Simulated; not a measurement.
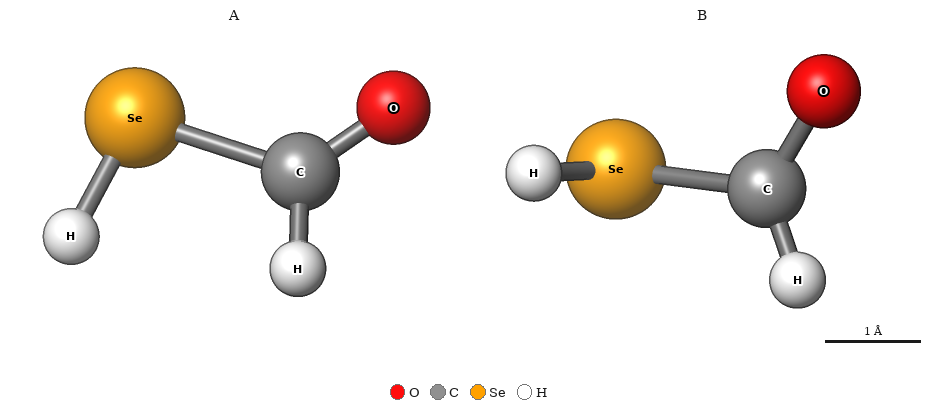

Two geometries of CH$_{2}$OSe, drawn at one scale. One is the start of a relaxation, the other its converged end. Style: ball-and-stick. Shown at a tilt.

These are results of RKS B3LYP-D4/def2-SVP, not measurements. Set-up: no spin polarisation; force threshold 0.02 eV/Å; at most 40 steps.

> Which one is relaxed?

Structure A is the relaxed one. The run prepares the start of a later molecular dynamics calculation, from a guessed geometry. The energy falls by 0.761 eV in 13 geometry steps. Largest force component: 6 eV/Å at the start, 0.0028 eV/Å at the end. The largest move after the best rigid fit is that of an H atom, 0.79 Å. Largest moves by element: H 0.79 Å, Se 0.69 Å, O 0.59 Å, C 0.19 Å. Near-neighbour distances that change, for instance: C–H 1.028 → 1.117 Å, C–O 1.248 → 1.193 Å, C–Se 1.898 → 1.950 Å, H–Se 1.517 → 1.477 Å. Bond angles that change, for instance: O–C–Se 118.7° → 123.1°, Se–C–H 116.3° → 112.6°. Among other motions, groups turn about C–Se by about 90°. The run took of the order of 20 core-seconds on a shared host.
